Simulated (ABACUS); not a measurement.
**Band-structure run, with input and output: NaTb$_{2}$Sc$_{2}$FeO$_{9}$ (part 1 of 3)**

The run: band-structure run of NaTb$_{2}$Sc$_{2}$FeO$_{9}$ (15 atoms in the cell). Method and program: Kohn-Sham DFT of a periodic cell, B86bPBE, PseudoDojo NC SR 0.4.1 PBE standard, lanthanides 3+ (f in core), spin-polarised (ABACUS 3.10.1).

The structure was built on a prototype by a generator; it need not be a known phase. It belongs to a series of runs on one base structure; here: bands on the converged density.

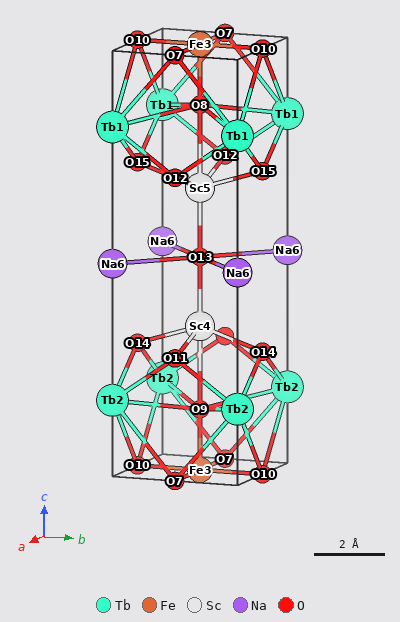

**Figure 1.** The structure as given in the input (ball-and-stick view of the cell of the calculation, seen slightly off an axis; atoms are numbered from 1 in the order of the input). An atom can appear more than once, as a periodic image.

### Input
```
INPUT_PARAMETERS
suffix              NaTb2Sc2FeO9
calculation         nscf
basis_type          pw
pseudo_dir          ./
symmetry            -1
dft_functional      GGA_X_B86_MGC+GGA_C_PBE
ecutwfc             90.0
pseudo_rcut         10
nspin               2
nbands              83
ks_solver           dav
smearing_method     fd
smearing_sigma      0.00367493
scf_thr             1e-08
scf_nmax            100
mixing_type         broyden
mixing_beta         0.4
init_chg            file
pw_diag_thr         1e-07
out_band            1
kpar                8
```

### File STRU
```
ATOMIC_SPECIES
Tb 158.9254 Tb.upf
Fe 55.8450 Fe.upf
Sc 44.9559 Sc.upf
Na 22.9898 Na.upf
O 15.9990 O.upf

LATTICE_CONSTANT
1.8897261246

LATTICE_VECTORS
3.8602700000 0.0000000000 0.0000000000
0.0000000000 3.8602700000 0.0000000000
0.0000000000 0.0000000000 12.4060400000

ATOMIC_POSITIONS
Direct

Tb
0.0
2
0.0000000000 0.0000000000 0.8210200000 1 1 1 mag 0
0.0000000000 0.0000000000 0.1789800000 1 1 1 mag 0

Fe
0.0
1
0.5000000000 0.5000000000 0.0000000000 1 1 1 mag 3

Sc
0.0
2
0.5000000000 0.5000000000 0.3374900000 1 1 1 mag 0
0.5000000000 0.5000000000 0.6625100000 1 1 1 mag 0

Na
0.0
1
0.0000000000 0.0000000000 0.5000000000 1 1 1 mag 0

O
0.0
9
0.0000000000 0.5000000000 0.0000000000 1 1 1 mag 0
0.5000000000 0.5000000000 0.8576700000 1 1 1 mag 0
0.5000000000 0.5000000000 0.1423300000 1 1 1 mag 0
0.5000000000 0.0000000000 0.0000000000 1 1 1 mag 0
0.0000000000 0.5000000000 0.2879000000 1 1 1 mag 0
0.0000000000 0.5000000000 0.7121000000 1 1 1 mag 0
0.5000000000 0.5000000000 0.5000000000 1 1 1 mag 0
0.5000000000 0.0000000000 0.2879000000 1 1 1 mag 0
0.5000000000 0.0000000000 0.7121000000 1 1 1 mag 0
```

### File KPT
```
K_POINTS
12
Line
0.00000000 0.00000000 0.00000000 6 // G
0.00000000 0.50000000 0.00000000 6 // X
0.50000000 0.50000000 0.00000000 6 // M
0.00000000 0.00000000 0.00000000 6 // G
0.00000000 0.00000000 0.50000000 6 // Z
0.00000000 0.50000000 0.50000000 6 // R
0.50000000 0.50000000 0.50000000 6 // A
0.00000000 0.00000000 0.50000000 1 // Z
0.00000000 0.50000000 0.00000000 6 // X
0.00000000 0.50000000 0.50000000 1 // R
0.50000000 0.50000000 0.00000000 6 // M
0.50000000 0.50000000 0.50000000 1 // A
```

Launch command:
```bash
OMP_NUM_THREADS=1 mpirun -np 8 abacus > log
```

### What the program printed
```
ABACUS v3.10.1

               Atomic-orbital Based Ab-initio Computation at UStc

 ------------------------------------------------------------------------------------

 READING GENERAL INFORMATION
                           global_out_dir = OUT.NaTb2Sc2FeO9/
                           global_in_card = INPUT
                               pseudo_dir = ./
                              orbital_dir =
                                    DSIZE = 8
                                    GSIZE = 1

 READING UNITCELL INFORMATION
                                    ntype = 5
                  lattice constant (Bohr) = 1.88973
              lattice constant (Angstrom) = 1

 READING ATOM TYPE 1
                               atom label = Tb
                      L=0, number of zeta = 1
                      L=1, number of zeta = 1
                      L=2, number of zeta = 1
             number of atom for this type = 2
               magnetization of element 1 = 0

 READING ATOM TYPE 2
                               atom label = Fe
                      L=0, number of zeta = 1
                      L=1, number of zeta = 1
                      L=2, number of zeta = 1
             number of atom for this type = 1
               magnetization of element 2 = 3

 READING ATOM TYPE 3
                               atom label = Sc
                      L=0, number of zeta = 1
                      L=1, number of zeta = 1
                      L=2, number of zeta = 1
             number of atom for this type = 2
               magnetization of element 3 = 0

 READING ATOM TYPE 4
                               atom label = Na
                      L=0, number of zeta = 1
                      L=1, number of zeta = 1
                      L=2, number of zeta = 1
             number of atom for this type = 1
               magnetization of element 4 = 0

 READING ATOM TYPE 5
                               atom label = O
                      L=0, number of zeta = 1
                      L=1, number of zeta = 1
                      L=2, number of zeta = 1
             number of atom for this type = 9
               magnetization of element 5 = 0

                        TOTAL ATOM NUMBER = 15
DIRECT COORDINATES
    atom                   x                   y                   z     mag                  vx                  vy                  vz
taud_Tb1            0.0000000000        0.0000000000        0.8210200000  0.0000        0.0000000000        0.0000000000        0.0000000000
taud_Tb2            0.0000000000        0.0000000000        0.1789800000  0.0000        0.0000000000        0.0000000000        0.0000000000
taud_Fe1            0.5000000000        0.5000000000        0.0000000000  3.0000        0.0000000000        0.0000000000        0.0000000000
taud_Sc1            0.5000000000        0.5000000000        0.3374900000  0.0000        0.0000000000        0.0000000000        0.0000000000
taud_Sc2            0.5000000000        0.5000000000        0.6625100000  0.0000        0.0000000000        0.0000000000        0.0000000000
taud_Na1            0.0000000000        0.0000000000        0.5000000000  0.0000        0.0000000000        0.0000000000        0.0000000000
taud_O1            0.0000000000        0.5000000000        0.0000000000  0.0000        0.0000000000        0.0000000000        0.0000000000
taud_O2            0.5000000000        0.5000000000        0.8576700000  0.0000        0.0000000000        0.0000000000        0.0000000000
taud_O3            0.5000000000        0.5000000000        0.1423300000  0.0000        0.0000000000        0.0000000000        0.0000000000
taud_O4            0.5000000000        0.0000000000        0.0000000000  0.0000        0.0000000000        0.0000000000        0.0000000000
taud_O5            0.0000000000        0.5000000000        0.2879000000  0.0000        0.0000000000        0.0000000000        0.0000000000
taud_O6            0.0000000000        0.5000000000        0.7121000000  0.0000        0.0000000000        0.0000000000        0.0000000000
taud_O7            0.5000000000        0.5000000000        0.5000000000  0.0000        0.0000000000        0.0000000000        0.0000000000
taud_O8            0.5000000000        0.0000000000        0.2879000000  0.0000        0.0000000000        0.0000000000        0.0000000000
taud_O9            0.5000000000        0.0000000000        0.7121000000  0.0000        0.0000000000        0.0000000000        0.0000000000

                          Volume (Bohr^3) = 1247.57
                             Volume (A^3) = 184.871

 Lattice vectors: (Cartesian coordinate: in unit of a_0)
             +3.86027                  +0                  +0
                   +0            +3.86027                  +0
                   +0                  +0             +12.406
 Reciprocal vectors: (Cartesian coordinate: in unit of 2 pi/a_0)
            +0.259049                  -0                  +0
                   -0           +0.259049                  -0
                   +0                  -0          +0.0806059
 The esolver type has been set to : ksdft_pw

                PAO radial cut off (Bohr) = 10

 Read in pseudopotential file is Tb.upf
                     pseudopotential type = NC
          exchange-correlation functional = PBE
                 nonlocal core correction = 1
                        valence electrons = 11
                                     lmax = 3
                           number of zeta = 4
                     number of projectors = 7
                           L of projector = 0
                           L of projector = 0
                           L of projector = 1
                           L of projector = 1
                           L of projector = 2
                           L of projector = 2
                           L of projector = 3
 XC functional updated to : GGA_X_B86_MGC+GGA_C_PBE
          exchange-correlation functional = GGA_X_B86_MGC+GGA_C_PBE
                PAO radial cut off (Bohr) = 10

 Read in pseudopotential file is Fe.upf
                     pseudopotential type = NC
          exchange-correlation functional = PBE
                 nonlocal core correction = 1
                        valence electrons = 16
                                     lmax = 2
                           number of zeta = 4
                     number of projectors = 6
                           L of projector = 0
                           L of projector = 0
                           L of projector = 1
                           L of projector = 1
                           L of projector = 2
                           L of projector = 2
 XC functional updated to : GGA_X_B86_MGC+GGA_C_PBE
          exchange-correlation functional = GGA_X_B86_MGC+GGA_C_PBE
                PAO radial cut off (Bohr) = 10

 Read in pseudopotential file is Sc.upf
                     pseudopotential type = NC
          exchange-correlation functional = PBE
                 nonlocal core correction = 1
                        valence electrons = 11
                                     lmax = 2
                           number of zeta = 4
                     number of projectors = 6
                           L of projector = 0
                           L of projector = 0
                           L of projector = 1
                           L of projector = 1
                           L of projector = 2
                           L of projector = 2
 XC functional updated to : GGA_X_B86_MGC+GGA_C_PBE
          exchange-correlation functional = GGA_X_B86_MGC+GGA_C_PBE
                PAO radial cut off (Bohr) = 10

 Read in pseudopotential file is Na.upf
                     pseudopotential type = NC
          exchange-correlation functional = PBE
                 nonlocal core correction = 0
                        valence electrons = 9
                                     lmax = 1
                           number of zeta = 3
                     number of projectors = 4
                           L of projector = 0
                           L of projector = 0
                           L of projector = 1
                           L of projector = 1
 XC functional updated to : GGA_X_B86_MGC+GGA_C_PBE
          exchange-correlation functional = GGA_X_B86_MGC+GGA_C_PBE
                PAO radial cut off (Bohr) = 10

 Read in pseudopotential file is O.upf
                     pseudopotential type = NC
          exchange-correlation functional = PBE
                 nonlocal core correction = 1
                        valence electrons = 6
                                     lmax = 2
                           number of zeta = 2
                     number of projectors = 5
                           L of projector = 0
                           L of projector = 0
                           L of projector = 1
                           L of projector = 1
                           L of projector = 2
 XC functional updated to : GGA_X_B86_MGC+GGA_C_PBE
          exchange-correlation functional = GGA_X_B86_MGC+GGA_C_PBE
     initial pseudo atomic orbital number = 91
 The readin total magnetization is 3

 SETUP THE ELECTRONS NUMBER
            electron number of element Tb = 11
      total electron number of element Tb = 22
            electron number of element Fe = 16
      total electron number of element Fe = 16
            electron number of element Sc = 11
      total electron number of element Sc = 22
            electron number of element Na = 9
      total electron number of element Na = 9
             electron number of element O = 6
       total electron number of element O = 54
            AUTOSET number of electrons:  = 123
                           occupied bands = 62
                                   NBANDS = 83
                                   NLOCAL = 135

%%%%%%%%%%%%%%%%%%%%%%%%%%%%%%%%%%%%%%%%%%%%%%%%%%%%%%%%%%%%%%%%%%%%%%%%%%%%%%%%%%%%%%%%%%%%%%%%%%%%%%%%%%
 Warning: the number of valence electrons in pseudopotential > 8 for Fe: [Ar] 3d6 4s2
 Warning: the number of valence electrons in pseudopotential > 3 for Sc: [Ar] 3d1 4s2
 Warning: the number of valence electrons in pseudopotential > 1 for Na: [Ne] 3s1
 Pseudopotentials with additional electrons can yield (more) accurate outcomes, but may be less efficient.
 If you're confident that your chosen pseudopotential is appropriate, you can safely ignore this warning.
%%%%%%%%%%%%%%%%%%%%%%%%%%%%%%%%%%%%%%%%%%%%%%%%%%%%%%%%%%%%%%%%%%%%%%%%%%%%%%%%%%%%%%%%%%%%%%%%%%%%%%%%%%

 SETUP THE PLANE WAVE BASIS
 energy cutoff for charge/potential (unit:Ry) = 360
            fft grid for charge/potential = [ 45, 45, 144 ]
                        fft grid division = [ 1, 1, 1 ]
        big fft grid for charge/potential = [ 45, 45, 144 ]
                                     nbxx = 291600
                                     nrxx = 291600

 SETUP PLANE WAVES FOR CHARGE/POTENTIAL
                    number of plane waves = 143761
                         number of sticks = 1533

 PARALLEL PW FOR CHARGE/POTENTIAL
     PROC   COLUMNS(POT)             PW
        1           1533         143761
 --------------- sum -------------------
        1           1533         143761
                            number of |g| = 8536
                                  max |g| = 32.5587
                                  min |g| = 0

----------- Double Check Mixing Parameters Begin ------------
mixing_type: broyden
mixing_beta: 0.4
mixing_gg0: 1
mixing_gg0_min: 0.1
mixing_beta_mag: 1.6
mixing_gg0_mag: 0
mixing_ndim: 8
----------- Double Check Mixing Parameters End ------------

 SETUP K-POINTS
                                    nspin = 2
                                   nkstot = 57
K-POINTS DIRECT COORDINATES
 KPOINTS    DIRECT_X    DIRECT_Y    DIRECT_Z  WEIGHT
       1  0.00000000  0.00000000  0.00000000  1.0000
       2  0.00000000  0.08333333  0.00000000  1.0000
       3  0.00000000  0.16666667  0.00000000  1.0000
       4  0.00000000  0.25000000  0.00000000  1.0000
       5  0.00000000  0.33333333  0.00000000  1.0000
       6  0.00000000  0.41666667  0.00000000  1.0000
       7  0.00000000  0.50000000  0.00000000  1.0000
       8  0.08333333  0.50000000  0.00000000  1.0000
       9  0.16666667  0.50000000  0.00000000  1.0000
      10  0.25000000  0.50000000  0.00000000  1.0000
      11  0.33333333  0.50000000  0.00000000  1.0000
      12  0.41666667  0.50000000  0.00000000  1.0000
      13  0.50000000  0.50000000  0.00000000  1.0000
      14  0.41666667  0.41666667  0.00000000  1.0000
      15  0.33333333  0.33333333  0.00000000  1.0000
      16  0.25000000  0.25000000  0.00000000  1.0000
      17  0.16666667  0.16666667  0.00000000  1.0000
      18  0.08333333  0.08333333  0.00000000  1.0000
      19  0.00000000  0.00000000  0.00000000  1.0000
      20  0.00000000  0.00000000  0.08333333  1.0000
      21  0.00000000  0.00000000  0.16666667  1.0000
      22  0.00000000  0.00000000  0.25000000  1.0000
      23  0.00000000  0.00000000  0.33333333  1.0000
      24  0.00000000  0.00000000  0.41666667  1.0000
      25  0.00000000  0.00000000  0.50000000  1.0000
      26  0.00000000  0.08333333  0.50000000  1.0000
      27  0.00000000  0.16666667  0.50000000  1.0000
      28  0.00000000  0.25000000  0.50000000  1.0000
      29  0.00000000  0.33333333  0.50000000  1.0000
      30  0.00000000  0.41666667  0.50000000  1.0000
[... 27 further k points ...]

           k-point number in this process = 8
       minimum distributed K point number = 7
                             nks(nspin=2) = 16
                          nkstot(nspin=2) = 114

[... K-POINTS CARTESIAN COORDINATES: 16 rows ...]

[... K-POINTS DIRECT COORDINATES: 16 rows ...]

 SETUP PLANE WAVES FOR WAVE FUNCTIONS
     energy cutoff for wavefunc (unit:Ry) = 90
              fft grid for wave functions = [ 45, 45, 144 ]
                    number of plane waves = 20663
                         number of sticks = 421

 PARALLEL PW FOR WAVE FUNCTIONS
     PROC   COLUMNS(POT)             PW
        1            421          20663
 --------------- sum -------------------
        1            421          20663

 SETUP NONLOCAL PSEUDOPOTENTIALS IN PLANE WAVE BASIS
 Tb non-local projectors:
 projector 1 L=0
 projector 2 L=0
 projector 3 L=1
 projector 4 L=1
 projector 5 L=2
 projector 6 L=2
 projector 7 L=3
 Fe non-local projectors:
 projector 1 L=0
 projector 2 L=0
 projector 3 L=1
 projector 4 L=1
 projector 5 L=2
 projector 6 L=2
 Sc non-local projectors:
 projector 1 L=0
 projector 2 L=0
 projector 3 L=1
 projector 4 L=1
 projector 5 L=2
 projector 6 L=2
 Na non-local projectors:
 projector 1 L=0
 projector 2 L=0
 projector 3 L=1
 projector 4 L=1
 O non-local projectors:
 projector 1 L=0
 projector 2 L=0
 projector 3 L=1
 projector 4 L=1
 projector 5 L=2
      TOTAL NUMBER OF NONLOCAL PROJECTORS = 229

 Init Non-Local PseudoPotential table :
 Init Non-Local-Pseudopotential done.

                                     npwx = 17980

 Make real space PAO into reciprocal space.
       max mesh points in Pseudopotential = 1001
     dq(describe PAO in reciprocal space) = 0.01
                                    max q = 1143

 number of pseudo atomic orbitals for Tb is 4
WARNING: norm of atomic wavefunction # 3 of atomic type Tb is 0.999439, renormalized
WARNING: norm of atomic wavefunction # 4 of atomic type Tb is 0.999197, renormalized

 number of pseudo atomic orbitals for Fe is 4
WARNING: norm of atomic wavefunction # 4 of atomic type Fe is 0.999905, renormalized

 number of pseudo atomic orbitals for Sc is 4
WARNING: norm of atomic wavefunction # 3 of atomic type Sc is 0.999925, renormalized
WARNING: norm of atomic wavefunction # 4 of atomic type Sc is 0.999377, renormalized

 number of pseudo atomic orbitals for Na is 3
WARNING: norm of atomic wavefunction # 3 of atomic type Na is 0.996862, renormalized

 number of pseudo atomic orbitals for O is 2

 -------------------------------------------
 NONSELF-CONSISTENT
 -------------------------------------------
                                 init_chg = file
 try to read charge from file
 Read in the charge density: OUT.NaTb2Sc2FeO9//NaTb2Sc2FeO9-CHARGE-DENSITY.restart

 PW ALGORITHM --------------- ION=   1  ELEC=   1--------------------------------

 k(1/114) Iter steps (avg)=11 threshold=1e-07
 k(2/114) Iter steps (avg)=12 threshold=1e-07

 k(3/114) Iter steps (avg)=14 threshold=1e-07

 k(4/114) Iter steps (avg)=12 threshold=1e-07
 k(5/114) Iter steps (avg)=11 threshold=1e-07
 k(6/114) Iter steps (avg)=12 threshold=1e-07
 k(7/114) Iter steps (avg)=10 threshold=1e-07
 k(8/114) Iter steps (avg)=9 threshold=1e-07
 k(9/114) Iter steps (avg)=12 threshold=1e-07
 k(10/114) Iter steps (avg)=12 threshold=1e-07
 k(11/114) Iter steps (avg)=12 threshold=1e-07
 k(12/114) Iter steps (avg)=12 threshold=1e-07
 k(13/114) Iter steps (avg)=11 threshold=1e-07
 k(14/114) Iter steps (avg)=13 threshold=1e-07
 k(15/114) Iter steps (avg)=10 threshold=1e-07
 k(16/114) Iter steps (avg)=9 threshold=1e-07
[... levels at 16 k points of this process ...]

          total magnetism (Bohr mag/cell) = 3.71236
       absolute magnetism (Bohr mag/cell) = 3.89980
                        nelec for spin up = 63.3562
                      nelec for spin down = 59.6438
```
